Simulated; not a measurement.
## SiH$_{2}$OF$_{2}$ (charge −1): geometry relaxation

System: SiH$_{2}$OF$_{2}$, charge −1, multiplicity 2.
Method: PBE0/def2-SVP, UKS.

The geometry comes from this level: PBE0-D4/def2-TZVP. Figures and captions count atoms from 1; the log counts them from 0 in places.

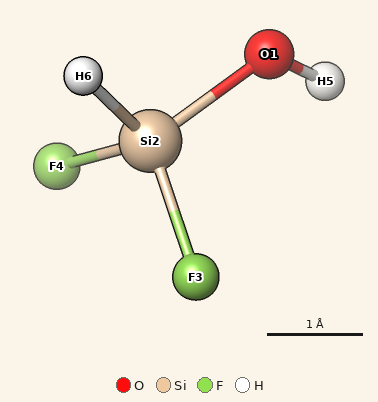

Fig. 1: The input geometry (ball-and-stick view, seen at a tilt; atoms are numbered from 1 in the order of the input).

### The input
```yaml
crystal:
  periodic: [false, false, false]
  atoms:
    - {symbol: O, position_ang: [0.027700, 1.137900, -0.556400]}
    - {symbol: Si, position_ang: [0.121400, -0.236200, 0.285200]}
    - {symbol: F, position_ang: [0.731800, -1.405100, -0.592400]}
    - {symbol: F, position_ang: [-1.315500, -0.739700, 0.722100]}
    - {symbol: H, position_ang: [-0.477400, 1.183000, -1.369500]}
    - {symbol: H, position_ang: [0.954100, -0.003800, 1.464900]}
basis:
  gaussian:
    orbitals: def2-SVP
total_charge: -1
magnetization:
  spin_polarized: true
  initial_magnetization: 1
hamiltonian:
  xc: pbe0
relax: {}
```

Run on 1 thread of Arm Neoverse V2, 24 GiB of memory available, shared host.

Run as:
```bash
dft run in.yaml --threads 1 --pin off --max-ram 3480MiB --events-out events.jsonl --progress --plain --runs-dir runs
```

### Log
```
The last accepted step is kept in runs//last_step.txt (removed where the run ends without a failure and the disk answers)
Functional definition: PBE0
  name "PBE0"
  parameter a = 0.25
  parameter kappa = 0.804
  parameter beta = 0.06672455060314922
  exchange = (1 - a)*pbe_x(kappa = kappa, mu = beta*pi^2/3) + a*exact_x
  correlation = pbe_c(beta = beta)
689 factors; integrals over basis functions are off by at most 3.4e-4 eV
mean field evaluation 1: about -15370.9040 eV, gradient 2.4e1 eV
mean field evaluation 2: about -15365.0913 eV, gradient 4.5e1 eV
mean field evaluation 4: about -15373.2390 eV, gradient 1.3e0 eV
mean field evaluation 8: about -15373.2475 eV, gradient 3.4e-2 eV
mean field evaluation 16: about -15373.2476 eV, gradient 2.1e-4 eV
mean field -15373.24756416 eV, -564.9564276215 hartree, gradient 4.1e-5 eV, S^2 0.750984; 2 other end points of the search recorded, 0 dependent functions left out
the calculation of the forces begins
reference -15373.24759092 eV, -564.9564286049 hartree; 22, 21 occupied and 48, 49 virtual orbitals, 689 factors
relax step   1: F+E_penalty+E_count = -15373.24756416 eV  Δ(F+E_penalty+E_count) = +0.000e0 eV  max|allowed force component| = 3.555e0 eV/Å  Δτ_max = 0.0000 Å  (37 SCF iters, accepted)
these checks for a lower state are left out or cut short: starts, cluster_reference, orbital_swaps, neighbouring_geometries, increment
689 factors; integrals over basis functions are off by at most 4.2e-4 eV
mean field -15373.80738950 eV, -564.9770008233 hartree, gradient 2.2e-5 eV, S^2 0.751402; 0 other end points of the search recorded, 0 dependent functions left out
[... from here on the field's lines of each further geometry are left out, up to the last ...]
relax step   2: F+E_penalty+E_count = -15373.80738950 eV  Δ(F+E_penalty+E_count) = -5.598e-1 eV  max|allowed force component| = 2.068e0 eV/Å  Δτ_max = 0.1017 Å  (31 SCF iters, accepted)
relax step   3: F+E_penalty+E_count = -15374.05622733 eV  Δ(F+E_penalty+E_count) = -2.488e-1 eV  max|allowed force component| = 9.373e-1 eV/Å  Δτ_max = 0.1571 Å  (32 SCF iters, accepted)
relax step   4: F+E_penalty+E_count = -15374.16719490 eV  Δ(F+E_penalty+E_count) = -1.110e-1 eV  max|allowed force component| = 7.406e-1 eV/Å  Δτ_max = 0.0933 Å  (34 SCF iters, accepted)
relax step   5: F+E_penalty+E_count = -15374.22035393 eV  Δ(F+E_penalty+E_count) = -5.316e-2 eV  max|allowed force component| = 7.019e-1 eV/Å  Δτ_max = 0.0835 Å  (34 SCF iters, accepted)
relax step   6: F+E_penalty+E_count = -15374.24534808 eV  Δ(F+E_penalty+E_count) = -2.499e-2 eV  max|allowed force component| = 6.787e-1 eV/Å  Δτ_max = 0.0362 Å  (33 SCF iters, accepted)
relax step   7: F+E_penalty+E_count = -15374.33929420 eV  Δ(F+E_penalty+E_count) = -9.395e-2 eV  max|allowed force component| = 1.360e0 eV/Å  Δτ_max = 0.0714 Å  (33 SCF iters, accepted)
relax step   8: F+E_penalty+E_count = -15374.64737337 eV  Δ(F+E_penalty+E_count) = -3.081e-1 eV  max|allowed force component| = 1.470e0 eV/Å  Δτ_max = 0.1347 Å  (35 SCF iters, accepted)
relax step   9: F+E_penalty+E_count = -15374.90321080 eV  Δ(F+E_penalty+E_count) = -2.558e-1 eV  max|allowed force component| = 1.129e0 eV/Å  Δτ_max = 0.1951 Å  (35 SCF iters, accepted)
relax step  10: F+E_penalty+E_count = -15374.72441125 eV  Δ(F+E_penalty+E_count) = +1.788e-1 eV  max|allowed force component| = 2.652e0 eV/Å  Δτ_max = 0.0796 Å  (32 SCF iters, rejected (line search))
relax step  11: F+E_penalty+E_count = -15374.94658524 eV  Δ(F+E_penalty+E_count) = -4.337e-2 eV  max|allowed force component| = 3.395e-1 eV/Å  Δτ_max = 0.0388 Å  (31 SCF iters, accepted)
relax step  12: F+E_penalty+E_count = -15374.95612140 eV  Δ(F+E_penalty+E_count) = -9.536e-3 eV  max|allowed force component| = 2.169e-1 eV/Å  Δτ_max = 0.0399 Å  (31 SCF iters, accepted)
relax step  13: F+E_penalty+E_count = -15374.96930162 eV  Δ(F+E_penalty+E_count) = -1.318e-2 eV  max|allowed force component| = 3.133e-1 eV/Å  Δτ_max = 0.0715 Å  (30 SCF iters, accepted)
relax step  14: F+E_penalty+E_count = -15374.97167763 eV  Δ(F+E_penalty+E_count) = -2.376e-3 eV  max|allowed force component| = 1.630e-1 eV/Å  Δτ_max = 0.0340 Å  (31 SCF iters, accepted)
relax step  15: F+E_penalty+E_count = -15374.97354245 eV  Δ(F+E_penalty+E_count) = -1.865e-3 eV  max|allowed force component| = 4.017e-2 eV/Å  Δτ_max = 0.0117 Å  (32 SCF iters, accepted)
the calculation of the forces begins
reference -15374.97362981 eV, -565.0198593641 hartree; 22, 21 occupied and 48, 49 virtual orbitals, 689 factors
relax step  16: F+E_penalty+E_count = -15374.97360751 eV  Δ(F+E_penalty+E_count) = -6.506e-5 eV  max|allowed force component| = 9.179e-3 eV/Å  Δτ_max = 0.0018 Å  (23 SCF iters, accepted)
689 factors; integrals over basis functions are off by at most 4.6e-4 eV
mean field evaluation 128: about -15374.9736 eV, gradient 5.3e-5 eV
```

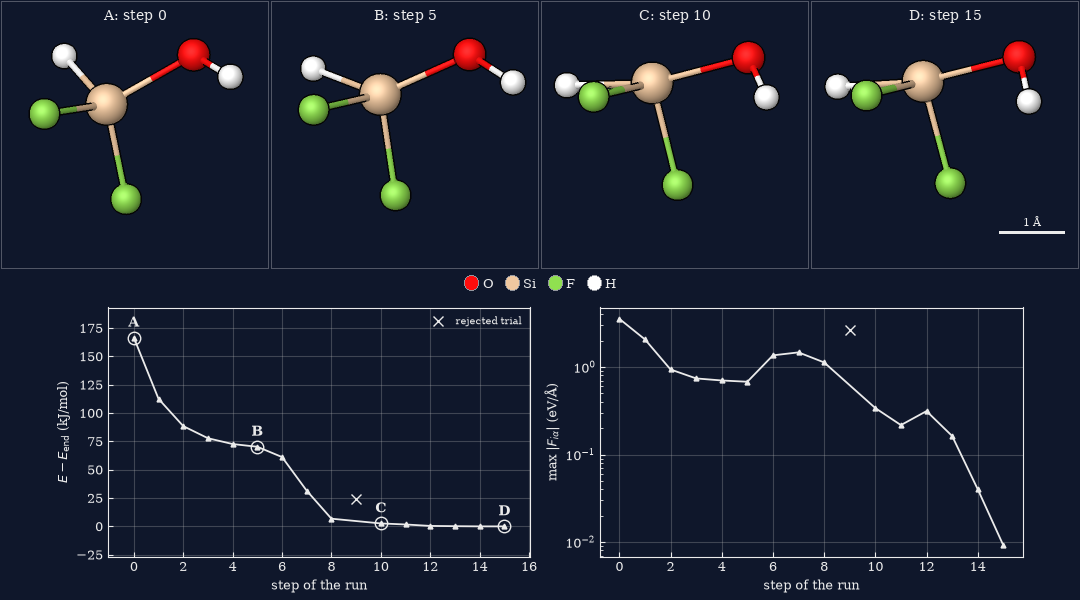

Fig. 2: Frames of the relaxation (ball-and-stick view, seen at a tilt) above the curves, on which the letters mark them (the first geometry is step 0 here and step 1 in the log).

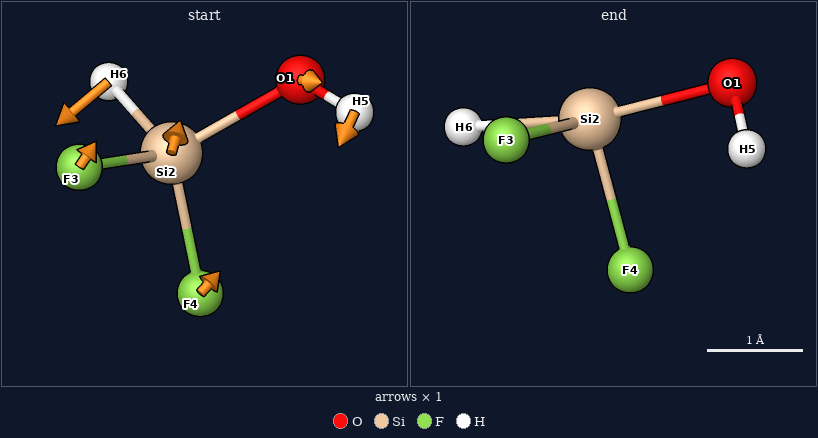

Fig. 3: Before (left) and after (right) the relaxation, at one scale (ball-and-stick view, seen at a tilt). The orange arrows give the displacements, at true length. The energy falls by 166.5 kJ/mol in 15 geometry steps. Largest force component: 3.6 eV/Å at the start, 0.0092 eV/Å at the end. The line search rejected the trial step at point 9 (counted from 0) and went back. The atom that moves furthest after the best rigid fit is H6 (0.75 Å). By element the largest moves are H 0.75 Å, Si 0.42 Å, F 0.35 Å, O 0.32 Å. Among the contacts that change: Si2–H6 1.463 → 1.618 Å, O1–Si2 1.614 → 1.748 Å, Si2–F3 1.584 → 1.682 Å, O1–H5 0.958 → 0.969 Å. Among the angles that change: O1–Si2–H6 108.6° → 168.7°, F3–Si2–H6 110.2° → 92.2°, O1–Si2–F3 111.2° → 94.9°. (Atoms are counted from 1 in the order of the input.)

```
mean field -15374.97360751 eV, -565.0198585445 hartree, gradient 5.3e-5 eV, S^2 0.753599; 1 other end points of the search recorded, 0 dependent functions left out
the calculation of the forces begins
reference -15374.97362981 eV, -565.0198593641 hartree; 22, 21 occupied and 48, 49 virtual orbitals, 689 factors
Total energy: -15374.97362981 eV, -565.0198593641 hartree
Atom 0 at    -0.098909     1.256013    -0.807576 Å, force     0.000022     0.009179    -0.003246 eV/Å
Atom 1 at     0.323847     0.100347     0.434165 Å, force    -0.001174    -0.007133     0.002359 eV/Å
Atom 2 at     0.848537    -1.081943    -0.641509 Å, force     0.000989     0.000039     0.001590 eV/Å
Atom 3 at    -1.256682    -0.404140     0.711109 Å, force     0.001088     0.000573     0.001344 eV/Å
Atom 4 at    -0.653748     0.791287    -1.452473 Å, force    -0.000943    -0.002533    -0.001349 eV/Å
Atom 5 at     0.879055    -0.725464     1.710183 Å, force     0.000017    -0.000125    -0.000698 eV/Å
Dipole moment:    -0.247320    -0.031889    -0.372931 e Å
```

### Trajectory as extended XYZ (Å, eV, eV/Å), 16 frames, from step=1 to step=16
```
6
Properties=species:S:1:pos:R:3:forces:R:3 step=1 energy=-15373.24756
O     0.0277    1.1379   -0.5564    2.4538   0.9251   3.3682
Si    0.1214   -0.2362    0.2852   -0.1304   3.1126  -1.7783
F     0.7318   -1.4051   -0.5924    0.9984  -2.1834  -0.4504
F    -1.3155   -0.7397    0.7221   -1.6346  -1.3288   1.2386
H    -0.4774    1.1830   -1.3695   -2.2525   0.0628  -3.5551
H     0.9541   -0.0038    1.4649    0.5653  -0.5883   1.1769
6
Properties=species:S:1:pos:R:3:forces:R:3 step=2 energy=-15373.80739
O     0.0259    1.1896   -0.5854    1.1953   0.3684   1.6815
Si    0.1130   -0.1987    0.2532    0.3884   2.0679  -0.4399
F     0.7661   -1.4342   -0.5500    0.3951  -1.2249  -0.2900
F    -1.3031   -0.7617    0.7784   -0.8963  -0.8066   0.5384
H    -0.5121    1.2348   -1.4498   -1.1806  -0.0160  -1.8384
H     0.9523   -0.0937    1.5075    0.0981  -0.3888   0.3483
6
Properties=species:S:1:pos:R:3:forces:R:3 step=3 energy=-15374.05623
O     0.0219    1.2566   -0.6257    0.1711  -0.4729   0.5069
Si    0.1334   -0.1209    0.2459    0.6938   0.2910   0.9374
F     0.7869   -1.4428   -0.5001   -0.1965   0.0260  -0.3527
F    -1.2716   -0.7741    0.8210   -0.2236   0.0342  -0.3338
H    -0.5702    1.2571   -1.5518   -0.4433   0.0590  -0.7238
H     0.9418   -0.2397    1.5646   -0.0015   0.0628  -0.0339
6
Properties=species:S:1:pos:R:3:forces:R:3 step=4 energy=-15374.16719
O     0.0250    1.2626   -0.6236   -0.1990  -0.7406   0.0644
Si    0.1820   -0.0782    0.3005    0.0866  -0.4551   0.3684
F     0.7501   -1.4195   -0.5273   -0.0791   0.6125   0.0417
F    -1.2730   -0.7627    0.7712    0.3234   0.4815  -0.2158
H    -0.6165    1.2197   -1.6057   -0.0026   0.1273  -0.0697
H     0.9745   -0.2858    1.6388   -0.1293  -0.0257  -0.1890
6
Properties=species:S:1:pos:R:3:forces:R:3 step=5 energy=-15374.22035
O    -0.0110    1.1891   -0.6404   -0.2658   0.5537  -0.7019
Si    0.2120   -0.0691    0.3432   -0.0389  -0.6559   0.2780
F     0.7655   -1.3634   -0.5374    0.1409   0.0827   0.0237
F    -1.2623   -0.7056    0.7653    0.0107   0.1230   0.1076
H    -0.6428    1.2396   -1.6594    0.2513  -0.1058   0.4487
H     0.9807   -0.3545    1.6825   -0.0981   0.0024  -0.1562
6
Properties=species:S:1:pos:R:3:forces:R:3 step=6 energy=-15374.24535
O    -0.0112    1.1947   -0.6438   -0.3250   0.3308  -0.6787
Si    0.2020   -0.0806    0.3339    0.1891  -0.0865   0.3438
F     0.7816   -1.3613   -0.5430    0.0001  -0.0166  -0.0335
F    -1.2717   -0.6955    0.7757   -0.0346  -0.0071  -0.0092
H    -0.6287    1.2244   -1.6297    0.1871  -0.0591   0.3228
H     0.9701   -0.3455    1.6607   -0.0167  -0.1616   0.0548
6
Properties=species:S:1:pos:R:3:forces:R:3 step=7 energy=-15374.33929
O    -0.0326    1.2112   -0.6852   -0.8099   0.1737  -1.3599
Si    0.2065   -0.0620    0.3333    0.7876   0.5214   0.9748
F     0.8177   -1.3245   -0.5475   -0.2176  -0.1229  -0.2911
F    -1.2722   -0.6483    0.7946   -0.2280  -0.1237  -0.2800
H    -0.6217    1.1714   -1.5936    0.3537  -0.0245   0.5659
H     0.9444   -0.4116    1.6523    0.1142  -0.4241   0.3902
6
Properties=species:S:1:pos:R:3:forces:R:3 step=8 energy=-15374.64737
O    -0.0757    1.2181   -0.7549   -0.3659   0.2103  -0.6728
Si    0.2376   -0.0132    0.3604    1.2314   0.9067   1.4699
F     0.8605   -1.2415   -0.5713   -0.3636  -0.1436  -0.4658
F    -1.2721   -0.5540    0.7981   -0.3376  -0.1600  -0.4748
H    -0.6256    1.0688   -1.5510   -0.2551  -0.2082  -0.3052
H     0.9174   -0.5420    1.6727    0.0908  -0.6052   0.4486
6
Properties=species:S:1:pos:R:3:forces:R:3 step=9 energy=-15374.90321
O    -0.1228    1.2268   -0.8315    0.8180   0.3921   1.1286
Si    0.3169    0.0774    0.4413   -0.4070  -0.2529  -0.5532
F     0.8658   -1.1323   -0.6103   -0.1339   0.2757   0.2080
F    -1.2613   -0.4498    0.7564    0.3358   0.1278  -0.0917
H    -0.6676    0.9348   -1.5526   -0.5407  -0.6742  -0.5306
H     0.9112   -0.7207    1.7507   -0.0722   0.1315  -0.1612
6
Properties=species:S:1:pos:R:3:forces:R:3 step=10 energy=-15374.72441 accepted=F
O    -0.0784    1.2739   -0.7851   -1.8780  -1.2012  -2.3641
Si    0.3297    0.1041    0.4415   -0.4838  -0.9430  -0.2872
F     0.8253   -1.1338   -0.6113    0.0298   0.4533   0.1941
F    -1.2447   -0.4678    0.7227    0.3381   0.3574  -0.0202
H    -0.6983    0.8740   -1.5666    2.0236   1.1008   2.6525
H     0.9086   -0.7143    1.7527   -0.0297   0.2327  -0.1750
6
Properties=species:S:1:pos:R:3:forces:R:3 step=11 energy=-15374.94658
O    -0.1058    1.2379   -0.8086   -0.0836   0.0279  -0.1359
Si    0.3119    0.0769    0.4313   -0.0523  -0.0700  -0.0628
F     0.8554   -1.1261   -0.6139   -0.0756   0.1052   0.0134
F    -1.2567   -0.4475    0.7444    0.0817   0.0562  -0.0856
H    -0.6657    0.9013   -1.5329    0.1688  -0.1490   0.3395
H     0.9031   -0.7065    1.7336   -0.0390   0.0298  -0.0686
6
Properties=species:S:1:pos:R:3:forces:R:3 step=12 energy=-15374.95612
O    -0.1043    1.2455   -0.8122   -0.0693   0.0465  -0.1202
Si    0.3120    0.0888    0.4251    0.0894  -0.1947   0.2169
F     0.8556   -1.1110   -0.6216   -0.0754   0.0765  -0.0198
F    -1.2575   -0.4316    0.7339    0.0457   0.0396  -0.0892
H    -0.6655    0.8679   -1.5111    0.0996  -0.1009   0.2033
H     0.9018   -0.7236    1.7397   -0.0899   0.1330  -0.1911
6
Properties=species:S:1:pos:R:3:forces:R:3 step=13 energy=-15374.96930
O    -0.0973    1.2487   -0.8016   -0.1904   0.0368  -0.3134
Si    0.3218    0.0946    0.4319    0.0481  -0.0470   0.0994
F     0.8421   -1.0868   -0.6438    0.0348  -0.0577   0.0261
F    -1.2562   -0.4113    0.7078   -0.0246  -0.0361   0.0469
H    -0.6585    0.8104   -1.4693    0.1901   0.0876   0.2565
H     0.8902   -0.7195    1.7288   -0.0581   0.0164  -0.1155
6
Properties=species:S:1:pos:R:3:forces:R:3 step=14 energy=-15374.97168
O    -0.0990    1.2575   -0.8075   -0.1108  -0.0445  -0.1630
Si    0.3258    0.1074    0.4334    0.0073  -0.1250   0.0760
F     0.8482   -1.0820   -0.6332    0.0319   0.0042  -0.0852
F    -1.2499   -0.4056    0.7131   -0.0791   0.0340  -0.0058
H    -0.6557    0.7893   -1.4539    0.1047   0.0859   0.1237
H     0.8727   -0.7306    1.7019    0.0460   0.0454   0.0543
6
Properties=species:S:1:pos:R:3:forces:R:3 step=15 energy=-15374.97354
O    -0.0983    1.2563   -0.8066   -0.0125   0.0069  -0.0261
Si    0.3230    0.1000    0.4330    0.0238  -0.0052   0.0402
F     0.8488   -1.0828   -0.6413   -0.0059   0.0024  -0.0054
F    -1.2574   -0.4042    0.7106    0.0002  -0.0017  -0.0042
H    -0.6534    0.7909   -1.4509   -0.0034   0.0052  -0.0085
H     0.8793   -0.7241    1.7091   -0.0022  -0.0074   0.0040
6
Properties=species:S:1:pos:R:3:forces:R:3 step=16 energy=-15374.97361
O    -0.0989    1.2560   -0.8076    0.0000   0.0092  -0.0032
Si    0.3238    0.1003    0.4342   -0.0012  -0.0071   0.0024
F     0.8485   -1.0819   -0.6415    0.0010   0.0000   0.0016
F    -1.2567   -0.4041    0.7111    0.0011   0.0006   0.0013
H    -0.6537    0.7913   -1.4525   -0.0009  -0.0025  -0.0013
H     0.8791   -0.7255    1.7102    0.0000  -0.0001  -0.0007
```

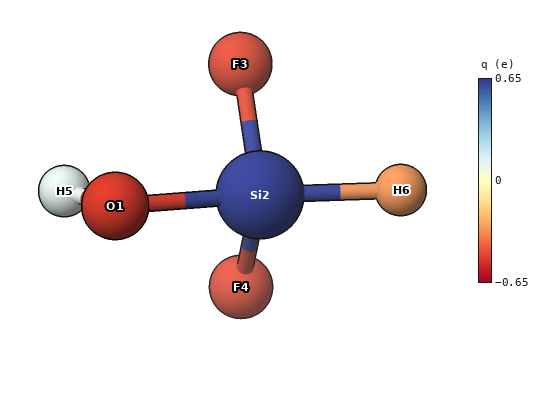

Fig. 4: Mulliken charges, as the colour of each atom (ball-and-stick view, seen at a tilt; atoms are numbered from 1 in the order of the input). By element: O −0.49, Si +0.62, F −0.47 to −0.46 and H −0.30 to +0.10 e.

### Results in brief

- outcome: converged
- total energy: −565.019859 hartree
- basis functions: 70
- largest force: 0.010 eV/Å
- ⟨S²⟩: 0.754
- SCF solution under orbital rotations: stable
- wall time: 49 s
- peak memory: 0.17 GiB
